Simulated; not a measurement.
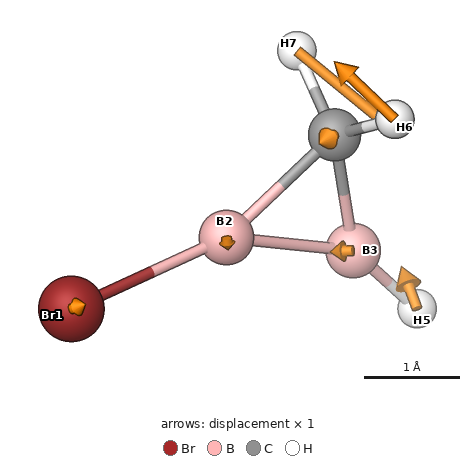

This is a relaxation of CH3B2Br. The starting structure is drawn; orange arrows show the displacements, at their true length. The two geometries are superimposed by the best rigid fit.

Style: ball-and-stick. Shown at a tilt.

The run was meant to prepare an end point of a later path (hydrogen shift) calculation, from a guessed geometry; whether the relaxed structure still is that end point isn't judged here.

Method: RKS PBE-D4/def2-mTZVP. Settings: no spin polarisation; force threshold 0.02 eV/Å; at most 50 steps.

Q: Which element moves most?

A: Hydrogen: up to 1.38 Å, against 0.31 Å for carbon.

Q: What happened in the run?

A: The energy falls by 89.6 kJ/mol in 19 accepted moves (20 points after the start). Largest force component: 2.7 eV/Å at the start, 0.0044 eV/Å at the end. The line search rejected the trial step at point 13 of the run, counted from 0. An H atom moves most after the best rigid fit: 1.38 Å. Largest moves by element: H 1.38 Å, C 0.31 Å, B 0.27 Å, Br 0.21 Å. Among the contacts that change: B–H 2.204 → 1.494 Å, B–B 1.722 → 1.540 Å, B–C 1.484 → 1.623 Å, B–C 1.589 → 1.471 Å. Bond angles that change, for instance: B–C–H 115.4° → 62.6°, B–C–H 119.6° → 164.5°, B–C–H 112.5° → 136.1°. The run took 20 s on 2 threads of INTEL(R) XEON(R) PLATINUM 8581C CPU @ 2.10GHz (Emerald Rapids) (shared host), peak memory 0.16 GiB.
